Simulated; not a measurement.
C₂₂H₂₄O₃Si₂ (SMILES C[Si](C)(C)C#Cc1ccc(-c2ccc(-c3ccc(C#C[Si](C)(C)C)o3)o2)o1)

The calculation's input:

```
crystal:
  periodic: [false, false, false]
  atoms:
    - {symbol: C, position_ang: [-8.416655, 2.000915, -1.653874]}
    - {symbol: Si, position_ang: [-8.646502, 0.762622, -0.244669]}
    - {symbol: C, position_ang: [-9.517742, 1.575845, 1.222992]}
    - {symbol: C, position_ang: [-9.623256, -0.744853, -0.834547]}
    - {symbol: C, position_ang: [-6.971174, 0.202193, 0.301967]}
    - {symbol: C, position_ang: [-5.846770, -0.169695, 0.662048]}
    - {symbol: C, position_ang: [-4.577774, -0.603089, 1.084825]}
    - {symbol: C, position_ang: [-4.165076, -1.468729, 2.095103]}
    - {symbol: C, position_ang: [-2.747506, -1.518267, 2.044402]}
    - {symbol: C, position_ang: [-2.368921, -0.677547, 1.002267]}
    - {symbol: C, position_ang: [-1.093762, -0.311561, 0.461776]}
    - {symbol: C, position_ang: [-0.718845, 0.528521, -0.580027]}
    - {symbol: C, position_ang: [0.700147, 0.485378, -0.638545]}
    - {symbol: C, position_ang: [1.107863, -0.378470, 0.371031]}
    - {symbol: C, position_ang: [2.398561, -0.822446, 0.805938]}
    - {symbol: C, position_ang: [2.809799, -1.686420, 1.816210]}
    - {symbol: C, position_ang: [4.227118, -1.723313, 1.750100]}
    - {symbol: C, position_ang: [4.607164, -0.882750, 0.706395]}
    - {symbol: C, position_ang: [5.861077, -0.527069, 0.179086]}
    - {symbol: C, position_ang: [6.972329, -0.223637, -0.274016]}
    - {symbol: Si, position_ang: [8.627023, 0.236439, -0.959560]}
    - {symbol: C, position_ang: [8.360671, 1.546774, -2.295259]}
    - {symbol: C, position_ang: [9.428176, -1.310446, -1.694345]}
    - {symbol: C, position_ang: [9.690063, 0.921667, 0.445690]}
    - {symbol: O, position_ang: [3.477612, -0.333466, 0.131832]}
    - {symbol: O, position_ang: [0.017028, -0.864681, 1.041943]}
    - {symbol: O, position_ang: [-3.467958, -0.121617, 0.418415]}
    - {symbol: H, position_ang: [-9.401285, 2.364626, -2.014485]}
    - {symbol: H, position_ang: [-7.825814, 2.877802, -1.320473]}
    - {symbol: H, position_ang: [-7.886284, 1.535788, -2.509188]}
    - {symbol: H, position_ang: [-8.946399, 2.453025, 1.588111]}
    - {symbol: H, position_ang: [-9.626070, 0.863152, 2.065496]}
    - {symbol: H, position_ang: [-10.531804, 1.920278, 0.931267]}
    - {symbol: H, position_ang: [-10.638207, -0.444420, -1.168749]}
    - {symbol: H, position_ang: [-9.112684, -1.241584, -1.684114]}
    - {symbol: H, position_ang: [-9.735777, -1.488987, -0.020279]}
    - {symbol: H, position_ang: [-4.830583, -1.998294, 2.784428]}
    - {symbol: H, position_ang: [-2.069422, -2.092647, 2.683276]}
    - {symbol: H, position_ang: [-1.403700, 1.099510, -1.214811]}
    - {symbol: H, position_ang: [1.363704, 1.015319, -1.329092]}
    - {symbol: H, position_ang: [2.152982, -2.219519, 2.510674]}
    - {symbol: H, position_ang: [4.913574, -2.293365, 2.384405]}
    - {symbol: H, position_ang: [9.331822, 1.853430, -2.736448]}
    - {symbol: H, position_ang: [7.871986, 2.449017, -1.875370]}
    - {symbol: H, position_ang: [7.718591, 1.157854, -3.111156]}
    - {symbol: H, position_ang: [10.427324, -1.069469, -2.113539]}
    - {symbol: H, position_ang: [9.559486, -2.095133, -0.922032]}
    - {symbol: H, position_ang: [8.804636, -1.732381, -2.508209]}
    - {symbol: H, position_ang: [10.695404, 1.205002, 0.070121]}
    - {symbol: H, position_ang: [9.822914, 0.167664, 1.247748]}
    - {symbol: H, position_ang: [9.222913, 1.821025, 0.895236]}
basis:
  gaussian: {orbitals: def2-TZVP, fitting: {mean_field: def2-universal-jkfit}, initial_orbitals: start.molden}
hamiltonian: {xc: pbe0, dispersion: d4}
scf: {omitted_lower_state_checks: [starts]}
output: {orbitals: {seedname: orbitals}}
```

Launched as:

```sh
dft run in.yaml --threads 2 --pin off --events-out ev --progress --plain --max-ram 20480MiB --backend cuda --devices 0, --max-vram 18GiB
```

Geometry: PBE-D4/def2-SVP.

These are results of RKS PBE0-D4/def2-TZVP, not measurements.

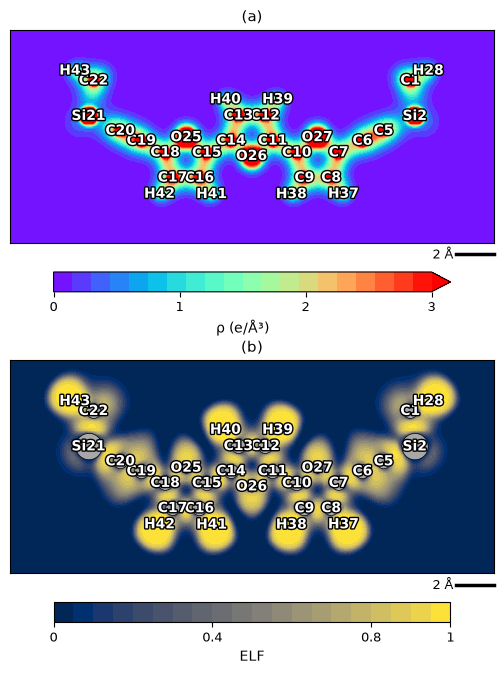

Figure 1. (a) total electron density; (b) electron localisation function on the plane of atoms C12, C11 and O26. Grey discs cover the atomic cores in the ELF map.

> Read the bonding off the picture.

Atoms in the plane: C, Si, O and H. C–C (1.24 Å): ρ at the midpoint is about 2.7 e/Å³; the ELF peaks at about 0.85 between the atoms; a short, multiple covalent bond. C–O (1.36 Å): ρ is about 2.3 e/Å³ halfway, with its minimum of 1.9 e/Å³ about 0.5 Å from C; the ELF peaks at about 0.90 between the atoms (a shared but strongly polarised pair). C–Si (1.85 Å): ρ at the midpoint is about 0.94 e/Å³; the ELF peaks at about 0.95 between the atoms; a shared electron pair. C–H (1.09 Å): ρ is about 2 e/Å³ halfway; the ELF climbs to about 1 towards the hydrogen, as it does in any bond to H (a covalent bond by its length). C–C (1.39 Å): the density is about 2.1 e/Å³ at the midpoint; the ELF peaks at about 0.95 between the atoms, as expected for a covalent bond. The ELF also peaks beside O26 and O25, away from the bonds: lone-pair regions.

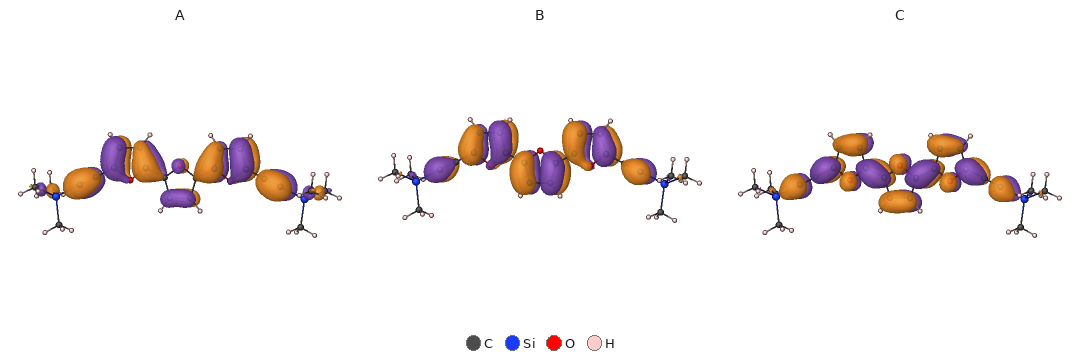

Figure 2. Three frontier orbitals at ±0.06 Å⁻³ᐟ² (orange and purple are the two phases), in no order.

> Order the three orbitals by energy and name them.

A is the HOMO−1 (−6.47 eV). Its weight (Hirshfeld) is mainly on C5 (about 10 %), C20 (about 10 %), C15 (about 10 %), C10 (about 10 %), C18 (about 5 %) and C7 (about 5 %). B is the HOMO (−5.34 eV). No atom holds more than about 10 % of it (Hirshfeld); by element the shares are C 90 %. C is the LUMO (−1.95 eV). No atom holds more than about 10 % of it (Hirshfeld); by element the shares are C 80 % and O 15 %.

> What is the HOMO–LUMO gap?

3.39 eV between the orbital energies.

Run time: the PBE0-D4/def2-TZVP single point behind this (51 atoms in its input) took 4.5 s on one NVIDIA H100 GPU, with 2 threads of AMD EPYC 7R13. The host and GPU were shared, and the program was a development build.
